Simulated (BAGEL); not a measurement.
# C3H7B (SMILES C=CBC): B3LYP/6-31G(d) (density fitting with qzvpp-jkfit, spherical functions)

What is the energy change on altering one bond length of C3H7B at B3LYP/6-31G* (density fitting with qzvpp-jkfit, spherical functions)? 

The calculation is run with BAGEL 1.2.2.

3 further runs of the same task are left out: 1 that didn't finish, 2 set aside as unsound or not needed.

## Step 1: The molecule

C3H7B: 11 atoms, total charge 0, spin state singlet. SMILES: `C=CBC`. The shape is that of a PBE0-D4/def2-TZVP optimisation. This is one conformer, not always the lowest.

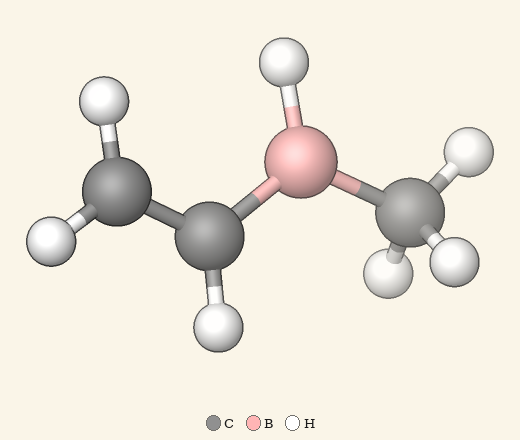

Viewed from a chosen angle; carbon grey, boron pink, hydrogen white.

## Step 2: The energy at B3LYP/6-31G(d) (density fitting with qzvpp-jkfit, spherical functions)

The input, calc.json:

```json
{ "bagel": [

{
  "title": "molecule",
  "basis": "6-31gs.json",
  "df_basis": "qzvpp-jkfit",
  "angstrom": "true",
  "geometry": [
    { "atom": "C", "xyz": [   -1.811200,    0.396800,    0.970100 ] },
    { "atom": "C", "xyz": [   -0.942800,   -0.124700,    0.097600 ] },
    { "atom": "B", "xyz": [    0.556800,    0.239600,    0.148600 ] },
    { "atom": "C", "xyz": [    1.587000,   -0.368900,   -0.853000 ] },
    { "atom": "H", "xyz": [   -2.871700,    0.158400,    0.964800 ] },
    { "atom": "H", "xyz": [   -1.475800,    1.092700,    1.734300 ] },
    { "atom": "H", "xyz": [   -1.331100,   -0.818800,   -0.648500 ] },
    { "atom": "H", "xyz": [    0.894500,    1.017600,    1.001800 ] },
    { "atom": "H", "xyz": [    1.279900,   -0.144300,   -1.882900 ] },
    { "atom": "H", "xyz": [    2.618100,   -0.040700,   -0.722200 ] },
    { "atom": "H", "xyz": [    1.561700,   -1.464800,   -0.790200 ] }
  ]
},
{ "title": "ks", "xc_func": "b3lyp" },
{ "title": "print", "file": "orbitals.molden", "orbitals": "true" }

]}
```

The basis set 6-31G* is read from a file made from the Basis Set Exchange's data (not shown).

Started as:

```bash
BAGEL_NUM_THREADS=1 BAGEL calc.json > calc.out
```

The program printed:

```text
* using 1 threads per process

  ===============================================================
  ===============================================================

  *** Geometry ***

  { "atom" : "C", "xyz" : [     -3.422672,      0.749843,      1.833223 ] },
  { "atom" : "C", "xyz" : [     -1.781634,     -0.235649,      0.184437 ] },
  { "atom" : "B", "xyz" : [      1.052200,      0.452778,      0.280813 ] },
  { "atom" : "C", "xyz" : [      2.998995,     -0.697120,     -1.611936 ] },
  { "atom" : "H", "xyz" : [     -5.426727,      0.299333,      1.823208 ] },
  { "atom" : "H", "xyz" : [     -2.788858,      2.064904,      3.277352 ] },
  { "atom" : "H", "xyz" : [     -2.515414,     -1.547308,     -1.225487 ] },
  { "atom" : "H", "xyz" : [      1.690360,      1.922985,      1.893128 ] },
  { "atom" : "H", "xyz" : [      2.418660,     -0.272687,     -3.558165 ] },
  { "atom" : "H", "xyz" : [      4.947492,     -0.076912,     -1.364760 ] },
  { "atom" : "H", "xyz" : [      2.951185,     -2.768071,     -1.493262 ] },

  Number of auxiliary basis functions:      426

  Since a DF basis is specified, we compute 2- and 3-index integrals:
    o Being stored without compression. Storage requirement is 0.017 GB

  Number of basis functions:       70
  Number of electrons      :       30

    * METHOD: MOLECULE                             0.17

  *** Kohn-Sham DFT ***

    * Removing 20486 points whose weight is below 1.00e-10
    * Grid points: 143480

  === Nuclear Repulsion ===
    98.7222506108

       - DIIS with orbital gradients will be used.

  === KS iteration (b3lyp / 6-31gs.json) ===
      0       -114.99297570          0.15303423           0.34
      1       -115.49561985          0.12147061           0.31
      2        -98.46190494          0.18737670           0.31
      3       -128.97702818          0.14032781           0.33
      4       -140.20610686          0.07587025           0.33
      5       -139.58795375          0.08831442           0.32
      6       -139.63401247          0.08756589           0.33
      7       -129.22103784          0.13933848           0.33
      8       -143.25895818          0.01678697           0.30
      9       -143.22696332          0.01930795           0.32
     10       -143.35435737          0.00291463           0.33
     11       -143.35696820          0.00123121           0.30
     12       -143.35750433          0.00040544           0.30
     13       -143.35756274          0.00005114           0.33
     14       -143.35756347          0.00002285           0.34
     15       -143.35756365          0.00000626           0.30
     16       -143.35756366          0.00000110           0.32
     17       -143.35756366          0.00000033           0.34
     18       -143.35756366          0.00000009           0.33
     19       -143.35756366          0.00000002           0.31
     20       -143.35756366          0.00000001           0.33
    * SCF iteration converged.

    * Permanent dipole moment:
           (    0.291657,     0.123577,     0.070057) a.u.

    * METHOD: KS                                   7.48

    * METHOD: PRINT                                0.01

  ===============================================================
```

Run time: 7.8 s. Hardware: 1 thread of Arm Neoverse V2, shared host; peak memory 0.45 GiB.

## Step 3: The distorted shape at the same level

The input, dft.json:

```json
{ "bagel" : [

{
  "title" : "molecule",
  "basis" : "6-31gs.json",
  "df_basis" : "qzvpp-jkfit",
  "angstrom" : true,
  "geometry" : [
    { "atom" : "C", "xyz" : [      -1.765140,       0.363114,       1.124567 ] },
    { "atom" : "C", "xyz" : [      -0.896740,      -0.158386,       0.252067 ] },
    { "atom" : "B", "xyz" : [       0.602860,       0.205914,       0.303067 ] },
    { "atom" : "C", "xyz" : [       1.633060,      -0.402586,      -0.698533 ] },
    { "atom" : "H", "xyz" : [      -2.825640,       0.124714,       1.119267 ] },
    { "atom" : "H", "xyz" : [      -1.429740,       1.059014,       1.888767 ] },
    { "atom" : "H", "xyz" : [      -1.285040,      -0.852486,      -0.494033 ] },
    { "atom" : "H", "xyz" : [       0.940560,       0.983914,       1.156267 ] },
    { "atom" : "H", "xyz" : [       1.279900,      -0.144300,      -1.882900 ] },
    { "atom" : "H", "xyz" : [       2.664160,      -0.074386,      -0.567733 ] },
    { "atom" : "H", "xyz" : [       1.607760,      -1.498486,      -0.635733 ] }
  ]
},

{
  "title" : "ks",
  "xc_func" : "b3lyp"
},

{
  "title" : "print",
  "file" : "orbitals.molden",
  "orbitals" : true
}

]}
```

The basis set 6-31G* is read from a file made from the Basis Set Exchange's data (not shown).

Started as:

```bash
BAGEL_NUM_THREADS=1 BAGEL dft.json > dft.out
```

The program printed:

```text
* using 1 threads per process

  ===============================================================
  ===============================================================

  *** Geometry ***

  { "atom" : "C", "xyz" : [     -3.335631,      0.686186,      2.125124 ] },
  { "atom" : "C", "xyz" : [     -1.694593,     -0.299306,      0.476338 ] },
  { "atom" : "B", "xyz" : [      1.139240,      0.389121,      0.572714 ] },
  { "atom" : "C", "xyz" : [      3.086036,     -0.760777,     -1.320036 ] },
  { "atom" : "H", "xyz" : [     -5.339686,      0.235675,      2.115108 ] },
  { "atom" : "H", "xyz" : [     -2.701817,      2.001246,      3.569252 ] },
  { "atom" : "H", "xyz" : [     -2.428374,     -1.610965,     -0.933587 ] },
  { "atom" : "H", "xyz" : [      1.777401,      1.859328,      2.185028 ] },
  { "atom" : "H", "xyz" : [      2.418660,     -0.272687,     -3.558165 ] },
  { "atom" : "H", "xyz" : [      5.034533,     -0.140569,     -1.072860 ] },
  { "atom" : "H", "xyz" : [      3.038226,     -2.831728,     -1.201361 ] },

  Number of auxiliary basis functions:      426

  Since a DF basis is specified, we compute 2- and 3-index integrals:
    o Being stored without compression. Storage requirement is 0.017 GB

  Number of basis functions:       70
  Number of electrons      :       30

    * METHOD: MOLECULE                             0.15

  *** Kohn-Sham DFT ***

    * Removing 20259 points whose weight is below 1.00e-10
    * Grid points: 143707

  === Nuclear Repulsion ===
    98.1883311701

       - DIIS with orbital gradients will be used.

  === KS iteration (b3lyp / 6-31gs.json) ===
      0       -115.01265960          0.15312986           0.34
      1       -115.65945515          0.12032828           0.31
      2        -98.78158931          0.18720614           0.34
      3       -128.93395361          0.13839627           0.34
      4       -140.09530711          0.07672712           0.32
      5       -139.29717873          0.09196586           0.34
      6       -139.26066659          0.09248022           0.33
      7       -127.75970287          0.14999691           0.31
      8       -143.20197330          0.02000455           0.32
      9       -143.17579851          0.02177637           0.34
     10       -143.34114414          0.00377432           0.33
     11       -143.34543536          0.00151658           0.31
     12       -143.34625415          0.00044953           0.34
     13       -143.34632832          0.00005497           0.34
     14       -143.34632914          0.00002108           0.31
     15       -143.34632927          0.00000761           0.35
     16       -143.34632929          0.00000131           0.34
     17       -143.34632929          0.00000026           0.31
     18       -143.34632929          0.00000007           0.32
     19       -143.34632929          0.00000003           0.34
     20       -143.34632929          0.00000001           0.33
    * SCF iteration converged.

    * Permanent dipole moment:
           (    0.271842,     0.135868,     0.030971) a.u.

    * METHOD: KS                                   7.63

    * METHOD: PRINT                                0.01

  ===============================================================
```

Run time: 8.1 s. Hardware: 1 thread of Arm Neoverse V2, shared host; peak memory 0.45 GiB.

## Step 4: Results

At B3LYP/6-31G* (density fitting with qzvpp-jkfit, spherical functions):

| quantity | value |
| --- | --- |
| first shape: total energy | -143.35756 Eh |
| first shape: dipole moment | 0.82 D |
| first shape: HOMO energy | -7.67 eV |
| first shape: LUMO energy | -1.41 eV |
| first shape: HOMO–LUMO gap | 6.25 eV |
| distorted shape: total energy | -143.34633 Eh |
| distorted shape: dipole moment | 0.78 D |
| distorted shape: HOMO energy | -7.65 eV |
| distorted shape: LUMO energy | -1.44 eV |
| distorted shape: HOMO–LUMO gap | 6.21 eV |
| energy change with the C4–H9 bond stretched from 1.098 to 1.263 Å | 0.306 eV |

What this shows: With the C4–H9 bond stretched from 1.098 to 1.263 Å the energy rises by 0.31 eV (29.5 kJ/mol). The first shape isn't relaxed at this level, so the change isn't measured from a minimum.
